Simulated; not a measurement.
## SiC (F-43m): Si_i (6-fold void), q = +3

How does the lattice of SiC (F-43m) respond to Si_i (6-fold void) at charge +3, and which states lie at the filling edge? The model is a cell of 54 host atoms with 1 Si put in.

Program: an electronic-structure code. Level of theory: plane-wave PAW DFT, r2SCAN; relaxation and single points of a defect supercell at fixed charge in a uniform background. Results are calculated unless marked as measured.

## 1. The starting structure

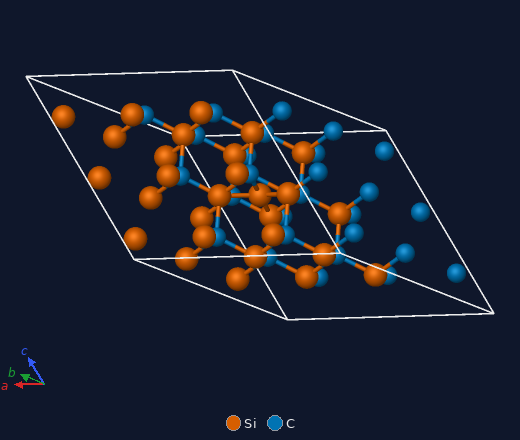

The cell as given, from a free direction (silicon orange, carbon blue). Bonds to atoms that aren't drawn are left out.

The cell holds 55 atoms: 28 Si and 27 C. Cell: a = 9.242 Å, b = 9.242 Å, c = 9.242 Å, α = 60.0°, β = 60.0°, γ = 60.0°. It derives from SiC (space group F-43m). Nearest the centre at fractional (0.208, 0.208, 0.708): Si55 at 0.00 Å, C6 at 1.81 Å, Si23 at 1.81 Å, Si11 at 1.81 Å, C24 at 1.81 Å, C12 at 1.81 Å, Si29 at 1.81 Å, C10 at 2.83 Å. The cell carries charge +3.

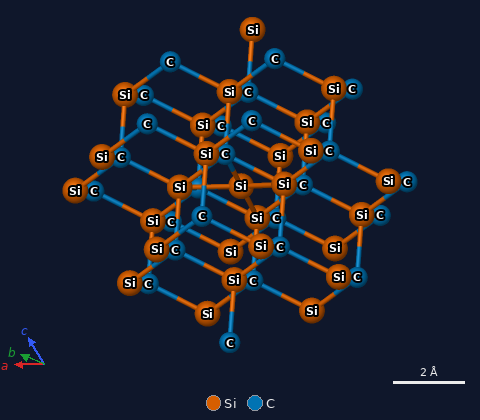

The atoms within 5 Å of the centre.

As a file:

```xyz
55
Lattice="0.0000 6.5348 6.5348 6.5348 0.0000 6.5348 6.5348 6.5348 0.0000" Properties=species:S:1:pos:R:3 pbc="T T T"
Si    0.0000    0.0000    0.0000
C     1.0891    1.0891    1.0891
Si    2.1783    2.1783    0.0000
C     3.2674    3.2674    1.0891
Si    4.3566    4.3566    0.0000
C     5.4457    5.4457    1.0891
Si    2.1783    0.0000    2.1783
C     3.2674    1.0891    3.2674
Si    4.3566    2.1783    2.1783
C     5.4457    3.2674    3.2674
Si    6.5348    4.3566    2.1783
C     7.6240    5.4457    3.2674
Si    4.3566    0.0000    4.3566
C     5.4457    1.0891    5.4457
Si    6.5348    2.1783    4.3566
C     7.6240    3.2674    5.4457
Si    8.7131    4.3566    4.3566
C     9.8023    5.4457    5.4457
Si    0.0000    2.1783    2.1783
C     1.0891    3.2674    3.2674
Si    2.1783    4.3566    2.1783
C     3.2674    5.4457    3.2674
Si    4.3566    6.5348    2.1783
C     5.4457    7.6240    3.2674
Si    2.1783    2.1783    4.3566
C     3.2674    3.2674    5.4457
Si    4.3566    4.3566    4.3566
C     5.4457    5.4457    5.4457
Si    6.5348    6.5348    4.3566
C     7.6240    7.6240    5.4457
Si    4.3566    2.1783    6.5348
C     5.4457    3.2674    7.6240
Si    6.5348    4.3566    6.5348
C     7.6240    5.4457    7.6240
Si    8.7131    6.5348    6.5348
C     9.8023    7.6240    7.6240
Si    0.0000    4.3566    4.3566
C     1.0891    5.4457    5.4457
Si    2.1783    6.5348    4.3566
C     3.2674    7.6240    5.4457
Si    4.3566    8.7131    4.3566
C     5.4457    9.8023    5.4457
Si    2.1783    4.3566    6.5348
C     3.2674    5.4457    7.6240
Si    4.3566    6.5348    6.5348
C     5.4457    7.6240    7.6240
Si    6.5348    8.7131    6.5348
C     7.6240    9.8023    7.6240
Si    4.3566    4.3566    8.7131
C     5.4457    5.4457    9.8023
Si    6.5348    6.5348    8.7131
C     7.6240    7.6240    9.8023
Si    8.7131    8.7131    8.7131
C     9.8023    9.8023    9.8023
Si    5.9903    5.9903    2.7228
```

Known beforehand: the electronic dielectric constant, 7.01, and the static one, 10.34, computed on the host (DFPT, PBEsol, on the LDA cell), and a cell off the functional's own equilibrium shifts the ionic part.

The cell's shortest repeat is 9.2 Å.

The run is spin-polarised, with the moment locked to 1 μB.

## 2. Geometry, r2SCAN

Each atom starts 0.05 Å or so off its site in a random direction: a symmetric start keeps its symmetry, and would miss off-centre moves and Jahn–Teller distortions. Forces are taken on a 2×2×2 shifted mesh. The cell holds 3 electrons fewer than the neutral one, with a uniform background that keeps it neutral on the whole. The electron count is odd, so at least one spin is unpaired; this run locks the moment at 1 μB.

Contents of qp3_M1.relax/input.yaml:

```yaml
crystal:
  lattice:
    - [0.0, 2.17828075, 2.17828075]
    - [2.17828075, 0.0, 2.17828075]
    - [2.17828075, 2.17828075, 0.0]
  atoms:
    - { symbol: Si, position: [0.0, 0.0, 0.0] }
    - { symbol: C, position: [0.25, 0.25, 0.25] }
  supercell: [3, 3, 3]
  defects:
    - { interstitial: { symbol: Si, position: [0.208333, 0.208333, 0.708333] } }
total_charge: 3
basis:
  ecutwfc: 500
  xc_grid: 2
hamiltonian:
  xc: r2scan
kpoints:
  mp_grid: { grid: [2, 2, 2], shift: [0.5, 0.5, 0.5] }
magnetization:
  spin_polarized: true
  initial_magnetization: 1
  spin_locking: { lock_magnetization: hard }
scf:
  occupations: { method: fixed }
  max_iter: 80
output:
  forces: true
  charged_corrections: { epsilon: 7.01, static_epsilon: 10.34 }
relax:
  f_tol: 0.02
  max_steps: 80
  random_displacement: { amplitude: 0.05, seed: 3416 }
checkpoint:
  write: "../qp3_M1.relax.run"
  compress: false
  write_wavefunctions: true
  write_every: 100000
```

Started as:

```
$ dft run input.yaml --threads 4 --pin off --max-ram 7536MiB --backend cpu --events-out ev --progress --plain --runs-dir out
```

Numbers of over 12 decimals in the logs are rounded to 6 here.

The log of the run:

```text
[... repeated set-up lines and file paths are left out, and long positions are rounded to six places ...]
Warning: This run holds its total moment fixed (magnetization.spin_locking.lock_magnetization: hard) and mixes its density by anderson or broyden (scf.mixing.algorithm, typed or taken by auto). [...]
Engine: dft, aarch64-unknown-linux-gnu
Pseudopotentials: kind: paw
Pseudopotential: Si, paw, valence charge 4, recommended cutoff 500 eV (meta_gga), Si.paw
Pseudopotential: C, paw, valence charge 4, recommended cutoff 500 eV (meta_gga), C.paw
Functional definition: r2SCAN
  parameter k0 = 0.174
  parameter k1 = 0.065
  parameter a1 = 4.9479
  exchange = r2scan_x(k0 = k0, k1 = k1, a1 = a1)
  correlation = r2scan_c
Crystal: 55 atoms, lattice volume = 558.130 Å³
Basis set: ecut = 500 eV, 14163 PW (Γ), exchange–correlation on 144×144×144 points (8 copies of the dense FFT grid, shifted against one another)
Bands: 164, of which v1, the nominal top of the filled ones, is band 109 counted from 1 (108 counted from 0)
Symmetry: 1 space group operations
k-points: 4 of 8 (time reversal used)
Non-local potential: Si, projectors of the file, l = 0: 2, l = 1: 2, l = 2: 2
Non-local potential: C, projectors of the file, l = 0: 2, l = 1: 2, l = 2: 1
PAW form: soft (Blöchl's): semilocal exchange-correlation on the pseudo side does not see the compensation charge
PAW frozen core: Si, regenerated for the run's functional (the file was generated under x = pbe(κ = 0.804, μ = 0.219515), c = pbe(β = 0.066725))
PAW frozen core: C, regenerated for the run's functional (the file was generated under x = pbe(κ = 0.804, μ = 0.219515), c = pbe(β = 0.066725))
PAW one-centre angular grid: Si, 302 points (default); XC on 160 Gauss nodes
PAW one-centre angular grid: C, 302 points (default); XC on 239 of its mesh's 2573 points in the sphere
Initial density: superposition of atomic densities (chi_scale 0.1, normalization cell)
Starting moments: Σ|m| = 1 μB on 55 of 55 sites
Initial wavefunctions: pseudopotential atomic-orbital guess
Functional: x = r2scan, c = r2scan; τ floored in thin density (d = 2e-4 eV/Å³)
SCF iter   1: F=—  HF=-24759.312570 eV  |F-HF|=—  |Δ(HF+E_count)|=         —  Δρ=7.57e-2 (↑7.56e-2 ↓7.57e-2)  dr2=1.61e2  dr2_τ=4.07e0  dr2_m=7.95e-2  M=1.000 μB ∫|m|=1.003 μB  β_m=1.20  ethr=3.10e-3  ⟨swp⟩=5.0  Hψ=4576  notcnv=0  defer=424
preconditioner: auto → Resta (q_TF=auto, 2.331 Å⁻¹)  ε∞=3.9  [insulator: Δε(μ)=1.217 eV  Ē_g=13.615 eV  n_scr=112 (ndim 8)  ℏωp=23.2 eV  f_vac=0.000  ε∞_Penn≈3.9]
spin=Collinear: Resta preconditioning applied to the charge; magnetization (m = ρ↑ − ρ↓) channel mixes plain (no charge-response kernel on spin).
SCF iter   2: F=—  HF=-24729.144439 eV  |F-HF|=—  |Δ(HF+E_count)|=    3.02e1  Δρ=4.37e-2 (↑4.37e-2 ↓4.37e-2)  dr2=5.28e1  dr2_τ=3.61e-1  dr2_m=9.41e-4  M=1.000 μB ∫|m|=1.094 μB  β_m=1.20  ethr=3.10e-3  ⟨swp⟩=3.0  Hψ=2304  notcnv=0  defer=424  κ⁻¹=1.0e0(r=1)
SCF iter   3: F=—  HF=-24718.668148 eV  |F-HF|=—  |Δ(HF+E_count)|=    1.05e1  Δρ=1.64e-2 (↑1.64e-2 ↓1.64e-2)  dr2=4.72e0  dr2_τ=1.79e-2  dr2_m=1.11e-3  M=1.000 μB ∫|m|=1.142 μB  β_m=1.20  ethr=3.10e-3  ⟨swp⟩=3.0  Hψ=2067  notcnv=0  defer=427  κ⁻¹=7.3e-2(r=2)
SCF iter   4: F=—  HF=-24718.963173 eV  |F-HF|=—  |Δ(HF+E_count)|=   2.95e-1  Δρ=1.08e-2 (↑1.07e-2 ↓1.08e-2)  dr2=1.58e0  dr2_τ=8.21e-3  dr2_m=1.63e-4  M=1.000 μB ∫|m|=1.126 μB  β_m=1.20  ethr=2.17e-3  ⟨swp⟩=3.0  Hψ=1918  notcnv=0  defer=428  κ⁻¹=4.3e-3(r=3)
SCF iter   5: F=—  HF=-24719.196876 eV  |F-HF|=—  |Δ(HF+E_count)|=   2.34e-1  Δρ=1.94e-3 (↑1.84e-3 ↓1.94e-3)  dr2=8.74e-2  dr2_τ=5.33e-4  dr2_m=3.77e-4  M=1.000 μB ∫|m|=1.106 μB  β_m=1.20  ethr=7.28e-4  ⟨swp⟩=3.8  Hψ=1803  notcnv=0  defer=428  κ⁻¹=1.4e-4(r=4)
SCF iter   6: F=—  HF=-24719.196781 eV  |F-HF|=—  |Δ(HF+E_count)|=   9.54e-5  Δρ=7.77e-4 (↑7.77e-4 ↓7.63e-4)  dr2=1.18e-2  dr2_τ=1.78e-4  dr2_m=2.24e-4  M=1.000 μB ∫|m|=1.110 μB  β_m=1.20  ethr=4.03e-5  ⟨swp⟩=3.1  Hψ=1874  notcnv=0  defer=428  κ⁻¹=7.6e-5(r=5)
SCF iter   7: F=—  HF=-24719.199532 eV  |F-HF|=—  |Δ(HF+E_count)|=   2.75e-3  Δρ=4.03e-4 (↑3.97e-4 ↓4.03e-4)  dr2=2.13e-3  dr2_τ=1.60e-5  dr2_m=1.00e-5  M=1.000 μB ∫|m|=1.108 μB  β_m=1.20  ethr=5.42e-6  ⟨swp⟩=2.9  Hψ=1642  notcnv=0  defer=428  κ⁻¹=1.0e-5(r=6)
SCF iter   8: F=—  HF=-24719.199578 eV  |F-HF|=—  |Δ(HF+E_count)|=   4.55e-5  Δρ=2.56e-4 (↑2.53e-4 ↓2.56e-4)  dr2=7.65e-4  dr2_τ=6.03e-6  dr2_m=4.59e-6  M=1.000 μB ∫|m|=1.107 μB  β_m=1.20  ethr=9.82e-7  ⟨swp⟩=2.2  Hψ=1947  notcnv=0  defer=428  κ⁻¹=4.2e-6(r=7)
SCF iter   9: F=—  HF=-24719.199922 eV  |F-HF|=—  |Δ(HF+E_count)|=   3.44e-4  Δρ=4.58e-5 (↑4.58e-5 ↓4.53e-5)  dr2=3.77e-5  dr2_τ=2.39e-7  dr2_m=9.81e-7  M=1.000 μB ∫|m|=1.107 μB  β_m=1.20  ethr=3.52e-7  ⟨swp⟩=2.5  Hψ=1774  notcnv=0  defer=428  κ⁻¹=2.6e-7(r=8)
SCF iter  10: F=—  HF=-24719.199934 eV  |F-HF|=—  |Δ(HF+E_count)|=   1.19e-5  Δρ=2.15e-5 (↑2.06e-5 ↓2.15e-5)  dr2=8.24e-6  dr2_τ=4.67e-8  dr2_m=8.34e-8  M=1.000 μB ∫|m|=1.108 μB  β_m=1.20  ethr=4.61e-9  ⟨swp⟩=4.0  Hψ=3617  notcnv=0  κ⁻¹=1.8e-7(r=8)
SCF iter  11: F=—  HF=-24719.199928 eV  |F-HF|=—  |Δ(HF+E_count)|=   5.39e-6  Δρ=9.80e-6 (↑9.24e-6 ↓9.80e-6)  dr2=1.40e-6  dr2_τ=1.09e-8  dr2_m=4.58e-8  M=1.000 μB ∫|m|=1.107 μB  β_m=1.20  ethr=3.80e-9  ⟨swp⟩=3.1  Hψ=3081  notcnv=0  κ⁻¹=3.6e-7(r=8)
SCF iter  12: F=-24719.199928 eV  HF=-24719.199928 eV  |F-HF|=7.25e-9  |Δ(HF+E_count)|=   5.97e-7  Δρ=4.89e-6 (↑4.89e-6 ↓4.82e-6)  dr2=3.86e-7  dr2_τ=2.56e-9  dr2_m=3.97e-9  M=1.000 μB ∫|m|=1.107 μB  ethr=6.43e-10  ⟨swp⟩=3.0  Hψ=2941  notcnv=0
SCF 1 converged in 12 iterations: F = -24719.199928 eV  dr2 = 3.86e-7
  greatest PAW one-centre occupation: 0.777 electrons in one spin orbital (limit 2), on the Si atom at site 54 (counted from 0), in its partial waves of l = 0
relax step   1: F+E_penalty+E_count = -24719.19992766 eV  Δ(F+E_penalty+E_count) = +0.000e0 eV  max|allowed force component| = 1.760e1 eV/Å  Δτ_max = 0.0000 Å  (12 SCF iters, dr2 threshold 1.00e-5 eV, accepted)
[... the SCF cycles and remarks between the steps are left out from here to the last step ...]
relax step   2: F+E_penalty+E_count = -24727.17643404 eV  Δ(F+E_penalty+E_count) = -7.977e0 eV  max|allowed force component| = 6.358e0 eV/Å  Δτ_max = 0.1953 Å  (8 SCF iters, dr2 threshold 1.00e-4 eV, accepted)
relax step   3: F+E_penalty+E_count = -24729.16037299 eV  Δ(F+E_penalty+E_count) = -1.984e0 eV  max|allowed force component| = 1.329e0 eV/Å  Δτ_max = 0.1388 Å  (8 SCF iters, dr2 threshold 1.00e-4 eV, accepted)
[...]
SCF iter   2: F=—  HF=-24731.245751 eV  |F-HF|=—  |Δ(HF+E_count)|=   4.19e-5  Δρ=8.75e-5 (↑8.70e-5 ↓8.75e-5)  dr2=2.34e-4  dr2_τ=2.33e-7  dr2_m=2.74e-8  M=1.000 μB ∫|m|=1.051 μB  β_m=1.20  ethr=2.71e-7  ⟨swp⟩=1.2  Hψ=1378  notcnv=0  defer=418  κ⁻¹=1.0e0(r=1)
SCF iter   3: F=—  HF=-24731.245694 eV  |F-HF|=—  |Δ(HF+E_count)|=   5.80e-5  Δρ=3.76e-5 (↑3.76e-5 ↓3.75e-5)  dr2=3.39e-5  dr2_τ=6.40e-8  dr2_m=1.56e-8  M=1.000 μB ∫|m|=1.051 μB  β_m=1.20  ethr=1.08e-7  ⟨swp⟩=2.0  Hψ=1442  notcnv=0  defer=396  κ⁻¹=1.5e-1(r=2)
SCF iter   4: F=—  HF=-24731.245437 eV  |F-HF|=—  |Δ(HF+E_count)|=   2.56e-4  Δρ=1.48e-5 (↑1.48e-5 ↓1.47e-5)  dr2=6.30e-6  dr2_τ=1.27e-8  dr2_m=1.56e-9  M=1.000 μB ∫|m|=1.051 μB  β_m=1.20  ethr=1.56e-8  ⟨swp⟩=2.0  Hψ=1568  notcnv=0  defer=396  κ⁻¹=4.1e-3(r=3)
SCF iter   5: F=—  HF=-24731.245437 eV  |F-HF|=—  |Δ(HF+E_count)|=   3.34e-8  Δρ=5.09e-6 (↑4.86e-6 ↓5.09e-6)  dr2=4.48e-7  dr2_τ=2.06e-9  dr2_m=4.96e-9  M=1.000 μB ∫|m|=1.051 μB  β_m=1.20  ethr=2.90e-9  ⟨swp⟩=2.0  Hψ=1566  notcnv=0  defer=396  κ⁻¹=3.1e-4(r=4)
SCF iter   6: F=—  HF=-24731.245438 eV  |F-HF|=—  |Δ(HF+E_count)|=   9.89e-8  Δρ=2.70e-6 (↑2.60e-6 ↓2.70e-6)  dr2=1.35e-7  dr2_τ=6.06e-10  dr2_m=7.73e-10  M=1.000 μB ∫|m|=1.051 μB  β_m=1.20  ethr=4.61e-11  ⟨swp⟩=4.0  Hψ=3665  notcnv=0  κ⁻¹=1.9e-4(r=5)
SCF iter   7: F=—  HF=-24731.245438 eV  |F-HF|=—  |Δ(HF+E_count)|=   2.21e-8  Δρ=9.62e-7 (↑9.10e-7 ↓9.62e-7)  dr2=1.30e-8  dr2_τ=7.85e-11  dr2_m=5.31e-10  M=1.000 μB ∫|m|=1.051 μB  β_m=1.20  ethr=4.61e-11  ⟨swp⟩=3.1  Hψ=3081  notcnv=0  κ⁻¹=3.1e-5(r=6)
SCF iter   8: F=-24731.245438 eV  HF=-24731.245438 eV  |F-HF|=4.77e-10  |Δ(HF+E_count)|=   7.38e-9  Δρ=4.34e-7 (↑4.34e-7 ↓4.34e-7)  dr2=3.62e-9  dr2_τ=1.93e-11  dr2_m=1.78e-11  M=1.000 μB ∫|m|=1.051 μB  ethr=6.01e-12  ⟨swp⟩=3.0  Hψ=3018  notcnv=0
SCF 10 converged in 8 iterations: F = -24731.245438 eV  dr2 = 3.62e-9
relax step  10: F+E_penalty+E_count = -24731.24543759 eV  Δ(F+E_penalty+E_count) = -2.007e-4 eV  max|allowed force component| = 1.561e-2 eV/Å  Δτ_max = 0.0027 Å  (8 SCF iters, accepted)
NSCF: frozen V_eff on 4 k-points
the band table was solved once a step of the walk had ended and its energy, with any forces and stress, was formed, with the checks that follow a solve (7558 applications of the Hamiltonian). They found nothing against the state; [...]
iter 1 solved again at ethr=1.68e-12 eV; its pass at ethr=3.10e-3 eV (dr2=3.65e-9 eV) is discarded
SCF iter   1: F=—  HF=-24731.245438 eV  |F-HF|=—  |Δ(HF+E_count)|=         —  Δρ=4.35e-7 (↑4.34e-7 ↓4.35e-7)  dr2=3.63e-9  dr2_τ=1.94e-11  dr2_m=1.77e-11  M=1.000 μB ∫|m|=1.051 μB  β_m=1.20  ethr=1.68e-12  ⟨swp⟩=2.5  Hψ=4547  notcnv=0
SCF iter   2: F=-24731.245438 eV  HF=-24731.245438 eV  |F-HF|=4.22e-10  |Δ(HF+E_count)|=  4.51e-10  Δρ=3.25e-7 (↑3.19e-7 ↓3.25e-7)  dr2=1.99e-9  dr2_τ=8.06e-12  dr2_m=1.25e-12  M=1.000 μB ∫|m|=1.051 μB  ethr=1.67e-12  ⟨swp⟩=1.9  Hψ=1813  notcnv=0
SCF 11 converged in 2 iterations: F = -24731.245438 eV  dr2 = 1.99e-9
NSCF: frozen V_eff on 4 k-points
the band table was solved once a step of the walk had ended and its energy, with any forces and stress, was formed, with the checks that follow a solve (4725 applications of the Hamiltonian). They found nothing against the state; [...]
SCF converged after 2 iterations
Stability not checked: this state was not tested for a lower state beside it, because the mixer in use, unlike msr1, does not test its closes by its own steps (another_mixer; see scf.mixing.algorithm and scf.lower_state_search)
Magnetization: 1.0000 μB (109.0000 up, 108.0000 down)
Absolute magnetization: 1.0548 μB (∫|ρ↑−ρ↓|, with the PAW one-centre terms)
Spin contamination: 0.0013 ħ² per cell (⟨S²⟩ above its minimum at these occupations)
Per-site moments (μB) at R_I (Å): [(0.00670216, 0.747172), (0.00402512, 0.757359), (0.00929928, 0.773207), [... 52 left out ...]
Free energy (F): -24731.245438 eV
Harris-Foulkes:  -24731.245438 eV  (|F-HF|=4.22e-10)
Internal energy: -24731.245438 eV  (E = F + TS)
E sigma→0 (E₀):  -24731.245438 eV
Fermi energy:    11.797015 (↑ 11.949045, ↓ 9.516483) eV
--- Per-component energies (eV) ---
  E_band       = 728.968216
  E_kinetic    = 3688.936105
  E_local      = -2786.065939  (includes V_loc(G=0)·N_el)
  E_nonlocal   = 1373.679657
  E_hartree    = 884.610777
  E_xc         = -2764.473555
  E_vxc        = -3220.714660  (∫ρ·V_xc dr)
  E_paw        = -17265.205366  (= ΣΔE_a)
  E_vpaw       = -247.206694  (= ΣTr[D̂ρ^β])
  E_aug_tail   = 0.000231  (compensation charges beyond the density's cutoff)
  E_vtau       = 151.118123  (kinetic-family band-sum trace: ∫τ·v_τ [+ j·A + Jᵃ·Aᵃ] dr)
  E_ewald      = -7859.918332
  E_core_change = -2.809014  (= ΣΔE_core)
  E_smearing   = -0.000000  (= −TS)
  E_closure    = -0.000000  (closes the sum)
  E_deformation_potential = 55.624334  (in the stress; not in F)
  Σ components = -24731.245438   (vs F -24731.245438, Δ=0.00e0)
--- Forces (eV/Å), atoms counted from 1 ---
  atom   1  Si    -0.00119021     0.00497634     0.00076902
  atom   2  C      0.00475769     0.00436898    -0.00258726
  [... 3 atoms left out ...]
  atom   6  C     -0.00775973    -0.00846944    -0.00294056
  [... 3 atoms left out ...]
  atom  10  C     -0.00087400     0.00254245    -0.00446390
  atom  11  Si    -0.00204553    -0.01432443     0.00353755
  atom  12  C      0.00309698    -0.00686888     0.00869271
  [... 9 atoms left out ...]
  atom  22  C      0.00208344     0.00014605    -0.00617911
  atom  23  Si    -0.01548038    -0.00286643     0.00353607
  atom  24  C     -0.00794428     0.00274739     0.01003402
  [... 2 atoms left out ...]
  atom  27  Si    -0.00389649    -0.00451658    -0.00858389
  [... 1 atom left out ...]
  atom  29  Si     0.00484292     0.00347988     0.01383484
  [... 25 atoms left out ...]
  atom  55  Si     0.01459786     0.01345029    -0.01511787
  max |Σ_I F_I| component: 7.09e-3 eV/Å
--- Charged-cell corrections in eV (Makov–Payne, q = +3.000 e, ε = 10.340) ---
  F (periodic)     = -24731.245438  (uncorrected; the corrections below are reported, never added to it)
  E_corr1          = +2.198391  (monopole, q²α_M/2εL)
  F Makov-Payne    = -24729.047047  (F + E_corr1; no measured alignment; for a localised charge, not one spread in a band: unchecked)
  no potential alignment in this run, which stands beside a crystal: run the host's input off dft write-host-input, and read the two finished runs by dft place-levels (neither reads a slab, a wire or a sheet, whose cell leaves a vacuum)
--- Band table (eV; the first three rows and the last of 8) ---
  k-point 0 ↑: bands = ["-7.4942", "-5.9071", "-5.1532", "-4.9618", [... 156 left out ...] "18.4540", "18.4543", "18.5947", "18.6400"]
  k-point 1 ↑: bands = ["-7.4379", "-5.8945", "-5.5214", "-5.1790", [... 156 left out ...] "18.2363", "18.2716", "18.3113", "18.3967"]
  [... further k-points left out ...]
--- Relaxed structure (10 steps of the walk, 10 accepted, 0 SCFs on fresh bases) ---
  F+E_penalty+E_count = -24731.24543759 eV   max|allowed force component| = 1.561e-2 eV/Å
  atoms:
    - { symbol: Si, position: [-0.014831, -0.014194, 0.013819] }
    - { symbol: C, position: [0.085914, 0.086525, 0.074411] }
    [... 3 atoms left out ...]
    - { symbol: C, position: [0.086135, 0.086744, 0.750337] }
    [... 3 atoms left out ...]
    - { symbol: C, position: [0.084785, 0.419223, 0.410202] }
    - { symbol: Si, position: [-0.014841, 0.350270, 0.649364] }
    - { symbol: C, position: [0.085874, 0.410946, 0.750076] }
    [... 9 atoms left out ...]
    - { symbol: C, position: [0.418611, 0.085411, 0.410193] }
    - { symbol: Si, position: [0.349662, -0.014226, 0.649365] }
    - { symbol: C, position: [0.410325, 0.086484, 0.750086] }
    [... 2 atoms left out ...]
    - { symbol: Si, position: [0.334194, 0.334817, 0.329379] }
    [... 1 atom left out ...]
    - { symbol: Si, position: [0.348301, 0.348907, 0.649766] }
    [... 25 atoms left out ...]
    - { symbol: Si, position: [0.167119, 0.167732, 0.831093] }
```

It took 7.9 min on 4 threads of Arm Neoverse V2, shared host; peak memory 3.3 GiB; 30 min of CPU time.

[end of part 1 of 2]

[Logs are printed without paths, hosts, clocks, repeated set-up lines and the standing remarks that a program may print on its own settings, such as how far it seeks lower states.]

[Hosts, paths, dates, database ids (printed as entryN), source tags and the programs' standing remarks are cut or masked in the printed files.]

[A defect's name tells the site on which it was built; relaxed atoms can leave that site.]

[For some hosts the program warned that the k-mesh of the response run may be too coarse for force constants and the static dielectric constant; such warnings are not shown here.]
